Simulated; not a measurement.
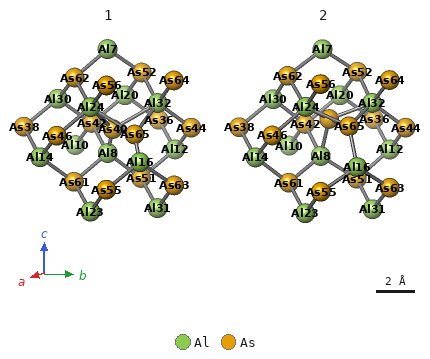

Two geometries of a defect cell of composition Al₃₂As₃₃ (cell charge −1), drawn at one scale. One is the start of a relaxation, the other its converged end. The picture is a ball-and-stick view of the atoms within 5.0 Å of the atom that moves most (axes of the cell of the calculation (origin shifted)), seen slightly off an axis.

Theory: DFT, PBEsol, PAW, plane waves. (plane-wave cutoff 420 eV; k-point mesh 1 × 1 × 1; mesh shifted by (0.25, 0.25, 0.25); no spin polarisation; atoms relaxed in a fixed cell; force threshold 0.03 eV/Å; at most 80 steps)

**Which geometry has the lower energy?**

Structure 2 is the relaxed one. As40 moves most: 0.56 Å roughly along +c. Largest moves by element: As 0.56 Å, Al 0.35 Å. The lattice vectors keep their values. Among the contacts that change: Al8–As40 1.571 → 2.357 Å, Al16–As65 1.594 → 2.333 Å, As40–As42 2.690 → 3.054 Å, As40–As52 3.605 → 3.247 Å. Among the angles between lasting bonds that change: Al24–As40–Al32 91.6° → 105.2°, Al8–As40–Al24 135.2° → 122.6°, As40–Al24–As46 106.1° → 115.7°. The energy falls by 18.587 eV per cell of the calculation in 6 geometry steps. The largest force component goes from 34 to 0.0094 eV/Å.

Limits of the set-up: the cell is charged, on a uniform background, and energies carry no finite-size correction.

Timing: the PBEsol relaxation behind this (65 atoms in its input) took 7.6 s of wall time on one NVIDIA GB200 GPU, with 8 threads of Arm Neoverse V2. Launch command: `dft run in.yaml --threads 8 --pin off --max-ram 118750MiB --runs-dir r --events-out ev --progress --plain --backend cuda --devices 0, --max-vram 170GiB`. The host was shared, and the program was a development build.
